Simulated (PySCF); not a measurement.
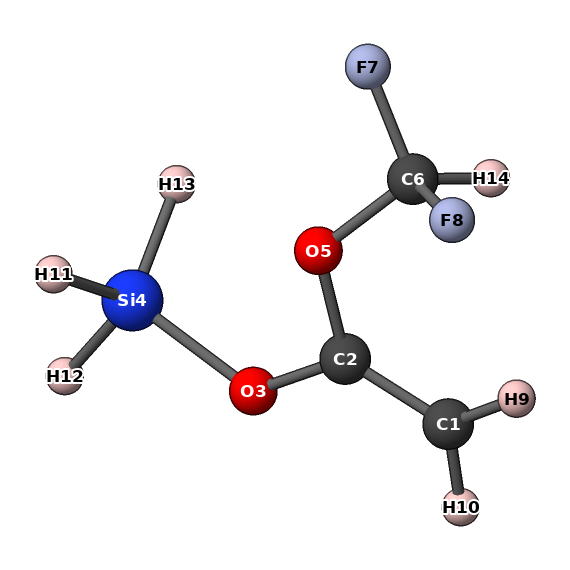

The questions are on isotropic NMR shieldings of the O atoms. The geometry was computed by an optimisation with PBE0-D3(BJ)/def2-SVP. No frequency run is at hand to confirm it as a minimum. Properties computed with GIAO PBE0/pcSseg-1 NMR shielding, non-relativistic, IEF-PCM dichloromethane (PySCF 2.14.0).

List the isotropic NMR shieldings of the O atoms.

```
atom  σ (ppm)
  O3    225.4
  O5    140.2
```

The PBE0/pcSseg-1 NMR shielding run behind this (14 atoms in its input) took 63 s of wall time on one thread of Intel Xeon at 2.5 GHz, with a peak memory of 0.95 GiB. The host was shared with other jobs, which can slow a run.
